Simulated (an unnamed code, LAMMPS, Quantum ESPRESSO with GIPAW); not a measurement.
# Si5Ba3Li6O16: predicting 29Si and 137Ba parameters site by site

The model is a silicate glass of 30 atoms, Si5Ba3Li6O16, relaxed by DFT.

```xyz
30
Lattice="7.2172 0.0000 0.0000 0.0000 7.2172 0.0000 0.0000 0.0000 7.2172" Properties=species:S:1:pos:R:3 pbc="T T T"
Si    1.4299    2.4846    2.2686
Si    0.3227    5.2141    2.2366
Si    0.0952    5.8873    6.3626
Si    5.3225    0.1476    3.1671
Si    3.4570    3.1926    7.0079
Ba    4.7695    3.3441    3.2266
Ba    6.5745    1.9305    7.1338
Ba    2.9868    6.8453    0.8701
Li    5.1122    4.8994    6.3064
Li    2.6517    5.8451    4.6930
Li    0.6444    0.1728    3.8068
Li    2.6770    1.1305    4.8669
Li    4.8733    0.4143    5.4833
Li    1.4173    3.9335    4.7267
O     1.2554    6.8786    5.7285
O     2.2219    2.5417    3.6675
O     3.1374    4.3309    5.8641
O     0.6692    5.5707    0.6920
O     1.5602    5.5773    3.1750
O     0.1026    3.5488    2.3054
O     7.0266    4.4440    5.6463
O     4.7675    3.7499    0.5877
O     5.8616    6.6028    6.5955
O     3.7255    1.7217    6.3273
O     4.9281    1.0206    1.8660
O     3.9759    6.9054    3.9807
O     0.9266    1.0100    1.8981
O     6.1742    1.0744    4.2069
O     6.1301    5.9149    2.7577
O     2.2651    3.0471    0.9487
```

Atoms are numbered through the whole cell, in this order.

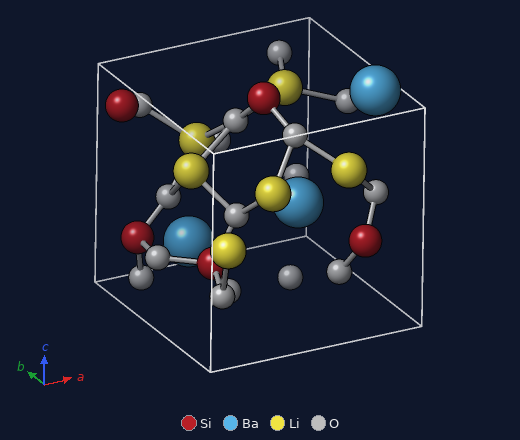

The relaxed model (silicon red, barium blue, lithium yellow, oxygen light grey).

```
atom  surroundings    further  mean bond (Å)  bridge angle (°)
 Si1            Q2  next 2 Si          1.643               141
 Si2            Q3  next 3 Si          1.639               138
 Si3            Q1  next 1 Si          1.651               148
 Si4            Q1  next 1 Si          1.649               147
 Si5            Q1  next 1 Si          1.647               160
 Ba6         Ba[8]          -          2.905                 -
 Ba7        Ba[10]          -          2.928                 -
 Ba8         Ba[9]          -          2.950                 -
```

Estimate the calculated NMR parameters of the sites listed (PBEsol; shieldings by GIPAW, field gradients by a separate PAW run).

σ_iso holds no macroscopic shape term. C_Q is for 137Ba.

```
atom  σ_iso (ppm)  span (ppm)  C_Q (MHz)   η_Q
 Si1        397.4       113.9          -     -
 Si2        410.5        85.9          -     -
 Si3        393.5        93.6          -     -
 Si4        392.5        72.1          -     -
 Si5        399.1        70.3          -     -
 Ba6         5073         353      -49.8  0.46
 Ba7         5036         298      -54.3  0.55
 Ba8         5087         269     -112.0  0.27
```

The mean 29Si shift (read from the shieldings) doesn't fall clearly at every step from Q1 to Q3 here (-2.4 and -13.1 ppm per bridge), as the usual order would have it; the classes hold few atoms. A cell this small, quenched at 20 K/ps, samples local units but gives no reliable shares of them. Strain and the lack of motion tend to raise the couplings of tetrahedral and modifier sites above measured ones. The cell's shape was held, which leaves principal stresses that differ by up to 6.8 GPa. The cell is left under a pressure of -1.1 GPa by the relaxation at fixed volume, which shifts bonds, angles and the values that follow them. Spin-orbit coupling is missing, which matters for the heavy atoms and their light neighbours. The response used a single k-point, (¼, ¼, ¼). In tests on three oxide cells of about 25 atoms that left errors of 1 to 3.5 ppm on Si and Al, under 1 ppm on B, Li and H and 5 to 12 ppm on O (r.m.s., against a shifted 2×2×2 mesh); other nuclei were not tested. Spans missed by up to 10 ppm on Si and Al and by tens of ppm on O, so none are given for anions.

Wall times in the study that this comes from, which may hold more runs than are used here (PBEsol, Ba3Li6Si5O16, 30 atoms), on shared hosts:

| program | run | k-mesh | cutoff | hardware | wall time |
| --- | --- | --- | --- | --- | --- |
| unnamed code | SCF and fields at the nuclei | 2×2×2 | 420 eV | 2 threads of Intel Xeon at 2.30GHz | 12 s |

Each time is that of one step. Some steps read the files of earlier runs, which need not all be listed here.

[Logs are printed without paths, hosts, clocks, repeated set-up lines and the standing remarks that a program may print on its own settings, such as how far it seeks lower states.]

[Hosts, paths, dates, database ids (printed as entryN), source tags and the programs' standing remarks are cut or masked in the printed files.]

[Where a shifted k mesh is named, it is that of the shielding runs; field gradients and relaxations by the unnamed code can have run on the unshifted mesh.]

[This study's Quantum ESPRESSO runs used a patched development version (8.0dev).]
